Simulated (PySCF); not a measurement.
## Two runs on BSiPH5Cl

System: BSiPH5Cl, SMILES [SiH3]PBCl.
Method of the first run: TDDFT LDA/def2-SVPD, vertical, gas phase, core orbitals frozen in the response (PySCF 2.14.0).

The geometry comes from this level: PBE0-D3(BJ)/def2-SVP. Text and figures count atoms from 1; the logs count them from 0 in places.

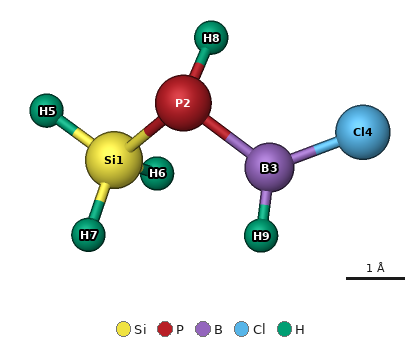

Fig. 1: The structure (ball-and-stick view, seen at a tilt; atoms are numbered from 1 in the order of the input).

Input file, the first run:
```
{"job": {"kind": "uv", "xc": "LDA", "basis": "def2-SVPD", "ip": true}, "charge": 0, "multiplicity": 1}
Si    -1.037118     0.112060    -0.268869
P      0.834202     1.345935    -0.030802
B      2.017828    -0.014493     0.509714
Cl     3.586135    -0.244706    -0.230690
H     -2.080380     0.977895    -0.892347
H     -0.854681    -1.111201    -1.106164
H     -1.456452    -0.285094     1.106327
H      1.213672     1.534667    -1.389607
H      1.739137    -0.703141     1.459941
```

The first line tells a small driver script what to run in PySCF; the rest is the geometry in Å.

Command:
```bash
OMP_NUM_THREADS=1 python <driver script> task.json out
```

Hardware: 1 CPU thread, shared host.

Output (the first run):
```
coarse grid: 9064 points
cycle   1  E = -1114.2257937719  dE =  3.189e-02  |g| = 2.052e-01  |ddm| = 3.319e+00
cycle   2  E = -1114.2202761580  dE =  5.518e-03  |g| = 2.334e-01  |ddm| = 8.177e-01
cycle   3  E = -1114.2383178236  dE = -1.804e-02  |g| = 7.548e-02  |ddm| = 4.546e-01
cycle   4  E = -1114.2401472360  dE = -1.829e-03  |g| = 3.493e-02  |ddm| = 1.363e-01
cycle   5  E = -1114.2405267661  dE = -3.795e-04  |g| = 5.721e-03  |ddm| = 5.299e-02
cycle   6  E = -1114.2405403715  dE = -1.361e-05  |g| = 1.564e-03  |ddm| = 1.155e-02
cycle   7  E = -1114.2405412750  dE = -9.035e-07  |g| = 3.422e-04  |ddm| = 2.991e-03
final grid: 73672 points
cycle   8  E = -1114.3611211108  dE = -7.696e-06  |g| = 1.366e-03  |ddm| = 3.250e-02
cycle   9  E = -1114.3611204160  dE =  6.948e-07  |g| = 1.833e-03  |ddm| = 5.727e-03
cycle  10  E = -1114.3611215545  dE = -1.139e-06  |g| = 5.618e-04  |ddm| = 3.673e-03
cycle  11  E = -1114.3611216850  dE = -1.305e-07  |g| = 1.174e-04  |ddm| = 9.080e-04
cycle  12  E = -1114.3611216893  dE = -4.304e-09  |g| = 3.614e-05  |ddm| = 1.940e-04
cycle  13  E = -1114.3611216897  dE = -4.163e-10  |g| = 9.042e-06  |ddm| = 5.687e-05
converged SCF energy = -1114.3611216897

Static polarisability (au): isotropic 92.199, principal 73.738 82.160 120.701

Singlet excitations
state   eV       nm        f      main configurations
  1   4.0627    305.2   0.02557   H->L 0.88, H-1->L 0.10
  2   4.7995    258.3   0.08331   H-1->L 0.86, H->L 0.09
  3   5.5491    223.4   0.04265   H-2->L 0.91
  4   5.7741    214.7   0.03147   H->L+1 0.88
  5   5.8322    212.6   0.02923   H-3->L 0.90
  6   5.9333    209.0   0.00487   H->L+2 0.88
  7   6.1433    201.8   0.00252   H-4->L 0.39, H-5->L 0.32, H->L+3 0.24
  8   6.2235    199.2   0.04872   H->L+3 0.66, H-4->L 0.17
  9   6.4285    192.9   0.00245   H->L+4 0.73, H-1->L+1 0.24
 10   6.6346    186.9   0.01560   H-6->L 0.55, H-5->L 0.16, H-1->L+1 0.11

Triplet excitations (Tamm-Dancoff, eV): 3.3598 4.2917 5.2327 5.3916
Vertical ionisation energy (delta-SCF) = 9.3691 eV
Vertical electron affinity (delta-SCF) = 0.3862 eV
```

For the second run the input was changed thus:
```diff
-"xc": "LDA"
+"xc": "BHandHLYP"
```

How does the second run compare with the first run?

The total energies belong to different methods, so their difference says nothing on which is more stable or more accurate. The HOMO goes from −6.57 to −8.50 eV. The LUMO goes from −2.96 to −0.85 eV. The lowest excitation goes from 4.06 to 4.90 eV. The strongest computed line goes from 4.80 to 5.75 eV (the strongest in each run, whichever transition that is). The functional changes from LDA to BHandHLYP. Exact exchange removes part of the self-interaction error of semilocal functionals, which pushes filled and empty levels apart. The SCF takes 11 iterations against 13.

Output (the second run):
```
coarse grid: 9064 points
cycle   1  E = -1118.4664590798  dE =  6.665e-02  |g| = 2.268e-01  |ddm| = 3.058e+00
cycle   2  E = -1118.4799698492  dE = -1.351e-02  |g| = 1.623e-01  |ddm| = 5.922e-01
cycle   3  E = -1118.4878461555  dE = -7.876e-03  |g| = 3.322e-02  |ddm| = 2.713e-01
cycle   4  E = -1118.4882339025  dE = -3.877e-04  |g| = 1.166e-02  |ddm| = 6.890e-02
cycle   5  E = -1118.4882883748  dE = -5.447e-05  |g| = 1.796e-03  |ddm| = 2.168e-02
cycle   6  E = -1118.4882898804  dE = -1.506e-06  |g| = 5.162e-04  |ddm| = 3.805e-03
final grid: 73672 points
cycle   7  E = -1118.5679758419  dE = -3.694e-06  |g| = 8.347e-04  |ddm| = 1.657e-02
cycle   8  E = -1118.5679759748  dE = -1.329e-07  |g| = 5.712e-04  |ddm| = 2.644e-03
cycle   9  E = -1118.5679760738  dE = -9.909e-08  |g| = 5.576e-05  |ddm| = 1.001e-03
cycle  10  E = -1118.5679760754  dE = -1.531e-09  |g| = 2.259e-05  |ddm| = 1.833e-04
cycle  11  E = -1118.5679760756  dE = -2.253e-10  |g| = 4.246e-06  |ddm| = 5.039e-05
converged SCF energy = -1118.5679760756

Static polarisability (au): isotropic 84.225, principal 69.241 76.554 106.881

Singlet excitations
state   eV       nm        f      main configurations
  1   4.9008    253.0   0.04678   H->L 0.78, H-1->L 0.17
  2   5.7540    215.5   0.10991   H-1->L 0.75, H->L 0.18
  3   6.6026    187.8   0.01947   H->L+3 0.41, H->L+2 0.40
  4   6.7210    184.5   0.05766   H->L+1 0.73, H-2->L 0.10, H->L+3 0.09
  5   6.9572    178.2   0.06279   H-2->L 0.75, H->L+1 0.10
  6   7.1480    173.5   0.04633   H->L+2 0.47, H->L+3 0.19, H->L+4 0.18
  7   7.6164    162.8   0.01417   H-3->L 0.54, H-6->L 0.38
  8   7.6814    161.4   0.03812   H->L+4 0.52, H->L+5 0.17, H->L+3 0.09
  9   7.8143    158.7   0.01636   H->L+5 0.22, H-4->L 0.13, H-1->L+1 0.13
 10   7.8938    157.1   0.07250   H-4->L 0.53, H-6->L 0.14

Triplet excitations (Tamm-Dancoff, eV): 4.0149 5.1556 5.7587 6.1134
Vertical ionisation energy (delta-SCF) = 9.4563 eV
```

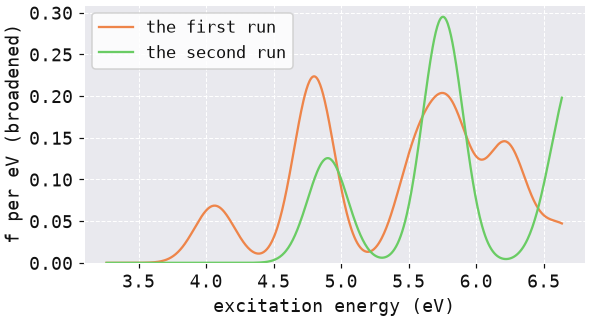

Fig. 2: Absorption of the two runs from their computed states, each broadened by a Gaussian of 0.35 eV full width; the range ends where the shorter list of states ends.

The two runs side by side:

```csv
quantity,the first run,the second run
outcome,converged,converged
total energy (hartree),−1114.361122,−1118.567976
HOMO (eV),−6.57,−8.50
LUMO (eV),−2.96,−0.85
dipole moment (D),1.25,1.26
lowest excitation (eV),4.06,4.90
SCF iterations,13,11
strongest computed line (eV),4.80,5.75
basis functions,135,135
wall time (shared host),30 s,33 s
```

Hardware for the timed runs behind this: one thread of Arm Neoverse V2. The machines were shared with other jobs.
